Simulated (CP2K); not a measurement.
# C6H4F2 (1,2-difluorobenzene): RM1

Aim: the vertical electron affinity of C6H4F2 (1,2-difluorobenzene) at RM1, from 2 runs. 

The calculation is run with CP2K 2026.2.

4 further runs of the same task are left out: 3 that didn't finish, 1 set aside as unsound or not needed.

### Step 1. Starting point

The species is C6H4F2 (12 atoms), meant as a singlet with charge 0. As SMILES, `Fc1ccccc1F`. The coordinates come from a GFN2-xTB relaxation.

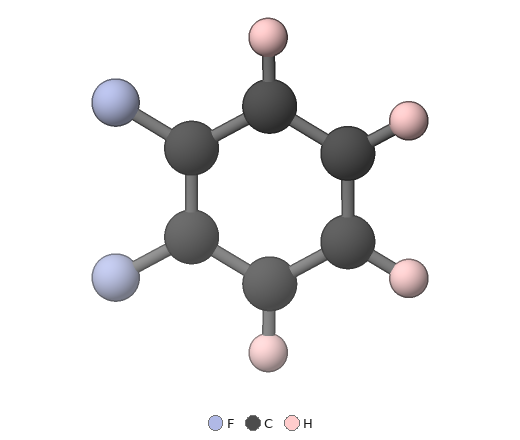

Viewed from a chosen angle; fluorine light blue, carbon dark grey, hydrogen pink.

### Step 2. Energy and forces at RM1

File molecule.xyz:

```xyz
12

F      0.549610    -1.266810     2.308710
C      0.281940    -0.626970     1.157580
C      0.959160     0.539510     0.851460
C      0.681870     1.196890    -0.334910
C     -0.265610     0.691690    -1.208840
C     -0.944990    -0.475380    -0.904180
C     -0.669150    -1.133460     0.280690
F     -1.327670    -2.266740     0.578160
H      1.692040     0.915580     1.547050
H      1.209770     2.106680    -0.573950
H     -0.479800     1.205900    -2.132410
H     -1.687170    -0.886880    -1.569360
```

File job.inp:

```
&GLOBAL
  PROJECT job
  RUN_TYPE ENERGY_FORCE
  PRINT_LEVEL MEDIUM
&END GLOBAL

&FORCE_EVAL
  METHOD Quickstep
  &DFT
    CHARGE 0
    MULTIPLICITY 1
    # Quickstep
    &QS
      METHOD RM1
      EPS_DEFAULT 1.0E-10
      &SE
        &COULOMB
          CUTOFF [angstrom] 50
          RC_RANGE [angstrom] 0
        &END COULOMB
        &EXCHANGE
          CUTOFF [angstrom] 50
          RC_RANGE [angstrom] 0
        &END EXCHANGE
      &END SE
    &END QS
    # cluster boundary conditions
    &POISSON
      PERIODIC NONE
      POISSON_SOLVER ANALYTIC
    &END POISSON
    # self-consistent field
    &SCF
      SCF_GUESS ATOMIC
      EPS_SCF 1.0E-07
      MAX_SCF 40
      &OT ON
        MINIMIZER DIIS
        PRECONDITIONER FULL_ALL
      &END OT
      &OUTER_SCF
        EPS_SCF 1.0E-07
        MAX_SCF 5
      &END OUTER_SCF
    &END SCF
    &PRINT
      &MOMENTS
        PERIODIC F
        REFERENCE COM
        MAX_MOMENT 1
      &END MOMENTS
      &MO_CUBES
        NLUMO 1
        NHOMO -1
        WRITE_CUBE F
      &END MO_CUBES
      &HIRSHFELD OFF
      &END HIRSHFELD
    &END PRINT
  &END DFT
  # atoms, cell and kinds
  &SUBSYS
    &CELL
      ABC [angstrom] 13.4 14.4 14.4
      PERIODIC NONE
    &END CELL
    &TOPOLOGY
      COORD_FILE_NAME molecule.xyz
      COORD_FILE_FORMAT XYZ
      &CENTER_COORDINATES
      &END CENTER_COORDINATES
    &END TOPOLOGY
  &END SUBSYS
  # extra output
  &PRINT
    &FORCES ON
    &END FORCES
  &END PRINT
&END FORCE_EVAL
```

Run with:

```bash
OMP_NUM_THREADS=1 cp2k.psmp job.inp > job.out
```

The program printed, shortened:

```text
CP2K| version string:                                       CP2K version 2026.2
[...]
 GLOBAL| Method name                                                        CP2K
[...]
 GLOBAL| Run type                                                   ENERGY_FORCE
[...]
                             - Atoms:                                         12
[...]
                             - Spherical basis functions:                     36
[...]
 Number of electrons:                                                         42
[...]
     1 OT DIIS     0.15E+00    0.0     0.36534113       -55.0617775933 -5.51E+01
[...]
    11 OT DIIS     0.15E+00    0.0     0.00000009       -65.4940758286 -2.00E-11
  *** SCF run converged in    11 steps ***
  Core-core repulsion energy [eV]:                           4355.77157114184956
  Core Hamiltonian energy [eV]:                             -2911.94784445325104
  Two-electron integral energy [eV]:                        -6452.01632878207238
  Electronic energy [eV]:                                   -6137.95600884428677
  Total energy [eV]:                                        -1782.18443770243766
  Atomic reference energy [eV]:                              1779.37684746668128
  Heat of formation [kcal/mol]:                               -64.74457405373667
[...]
 SE_DIPOLE| Moment [Debye]         -0.50434121      -2.29380178       1.87245857
 SE_DIPOLE| Derivative [a.u.]       0.00000000       0.00000000       0.00000000
 *** WARNING in qs_scf_post_se.F:140 :: Printing of MO cube files not ***
 *** implemented for Semi-Empirical method.                           ***
 ENERGY| Total FORCE_EVAL ( QS ) energy [hartree]            -65.494075828601481
 FORCES| Atomic forces [hartree/bohr]
 FORCES|   Atom     x               y               z               |f|
 FORCES|      1 -6.74198835E-03  1.08148211E-02 -2.28701968E-02   2.61813037E-02
 FORCES|      2  9.81342431E-03 -1.81489780E-02  3.60805572E-02   4.15631484E-02
 FORCES|      3  3.25605359E-03  5.07933305E-03 -6.92790036E-04   6.07301139E-03
 FORCES|      4 -4.80571598E-04 -2.04289180E-03  1.56828541E-03   2.61989983E-03
 FORCES|      5 -3.48847877E-04 -1.92818021E-03  1.77031284E-03   2.64075393E-03
 FORCES|      6 -1.65073296E-03  2.37428597E-03 -5.30702701E-03   6.04373136E-03
 FORCES|      7 -2.16479816E-02 -3.51143889E-02  7.25186783E-03   4.18837081E-02
 FORCES|      8  1.39863337E-02  2.18936066E-02 -3.80224309E-03   2.62565152E-02
 FORCES|      9  8.30297550E-03  5.73784961E-03  6.04349254E-03   1.17637631E-02
 FORCES|     10  5.10426284E-03  8.89245053E-03 -2.43103582E-03   1.05375097E-02
 FORCES|     11 -2.05857771E-03  5.09495367E-03 -9.08143155E-03   1.06145511E-02
 FORCES|     12 -7.53434981E-03 -2.65286165E-03 -8.52979148E-03   1.16859507E-02
 FORCES| Sum    -2.49800181E-16  2.60902411E-15  9.15933995E-16
[...]
```

Wall time 1.1 s (1 thread of Intel Xeon 6975P-C (Granite Rapids), shared host); peak memory 0.19 GiB.

### Step 3. The doublet anion

molecule.xyz is that of step 2.

Edit job.inp of step 2 so:

```diff
@@ -1,3 +1,3 @@
 &GLOBAL
-  PROJECT job
+  PROJECT_NAME job
   RUN_TYPE ENERGY_FORCE
@@ -7,7 +7,8 @@
 &FORCE_EVAL
-  METHOD Quickstep
+  METHOD QUICKSTEP
   &DFT
-    CHARGE 0
-    MULTIPLICITY 1
-    # Quickstep
+    CHARGE -1
+    MULTIPLICITY 2
+    UKS T
+    ! Quickstep
     &QS
@@ -26,3 +27,3 @@
     &END QS
-    # cluster boundary conditions
+    ! isolated system
     &POISSON
@@ -31,3 +32,3 @@
     &END POISSON
-    # self-consistent field
+    ! SCF settings
     &SCF
@@ -36,5 +37,5 @@
       MAX_SCF 40
-      &OT ON
-        MINIMIZER DIIS
-        PRECONDITIONER FULL_ALL
+      &OT
+        MINIMIZER CG
+        PRECONDITIONER FULL_SINGLE_INVERSE
       &END OT
@@ -42,3 +43,3 @@
         EPS_SCF 1.0E-07
-        MAX_SCF 5
+        MAX_SCF 10
       &END OUTER_SCF
@@ -60,6 +61,6 @@
   &END DFT
-  # atoms, cell and kinds
+  ! structure
   &SUBSYS
     &CELL
-      ABC [angstrom] 13.4 14.4 14.4
+      ABC 13.4 14.4 14.4
       PERIODIC NONE
@@ -73,3 +74,3 @@
   &END SUBSYS
-  # extra output
+  ! extra output
   &PRINT
```

Run with:

```bash
OMP_NUM_THREADS=1 cp2k.psmp -i job.inp > job.out 2>&1
```

The program printed, shortened:

```text
CP2K| version string:                                       CP2K version 2026.2
[...]
 GLOBAL| Method name                                                        CP2K
[...]
 GLOBAL| Run type                                                   ENERGY_FORCE
[...]
                             - Atoms:                                         12
[...]
                             - Spherical basis functions:                     36
[...]
 Number of electrons:                                                         22
[...]
     1 OT CG       0.80E-01    0.0     0.15780446       -55.1562593219 -5.52E+01
[...]
    28 OT CG       0.38E+00    0.0     0.00000007       -65.5115420329 -3.65E-12
  *** SCF run converged in    28 steps ***
  Core-core repulsion energy [eV]:                           4355.77157114184956
  Core Hamiltonian energy [eV]:                             -2949.47369430113986
  Two-electron integral energy [eV]:                        -6377.91518826318043
  Electronic energy [eV]:                                   -6138.43128843273007
  Total energy [eV]:                                        -1782.65971729088028
  Atomic reference energy [eV]:                              1779.37684746668128
  Heat of formation [kcal/mol]:                               -75.70478260491829
[...]
 SE_DIPOLE| Moment [Debye]          0.15255657       0.26925985      -0.08102097
 SE_DIPOLE| Derivative [a.u.]       0.00000000       0.00000000       0.00000000
 *** WARNING in qs_scf_post_se.F:140 :: Printing of MO cube files not ***
 *** implemented for Semi-Empirical method.                           ***
 ENERGY| Total FORCE_EVAL ( QS ) energy [hartree]            -65.511542032854578
[...]
```

It took 2.2 s on 1 thread of Intel Xeon 6975P-C (Granite Rapids), shared host; peak memory 0.18 GiB.

### Step 4. Summary of results

At RM1:

| quantity | value |
| --- | --- |
| singlet C6H4F2: total energy | -65.49408 Eh |
| singlet C6H4F2: dipole moment | 3.00 D |
| singlet C6H4F2: heat of formation at this unrelaxed shape | -64.7 kcal/mol |
| singlet C6H4F2: largest force on an atom | 2.154 eV/Å |
| doublet anion: total energy | -65.51154 Eh |
| doublet anion: heat of formation at this unrelaxed shape | -75.7 kcal/mol |
| doublet anion: largest force on an atom | 2.660 eV/Å |
| vertical electron affinity (to the doublet anion) | 0.475 eV |

What this shows: At fixed nuclei the extra electron is bound by 0.48 eV (45.9 kJ/mol). The largest force (singlet C6H4F2) is 2.15 eV/Å: the shape isn't a stationary point for this species at this level. A minimal valence basis can't be trusted even for the sign of an electron affinity.
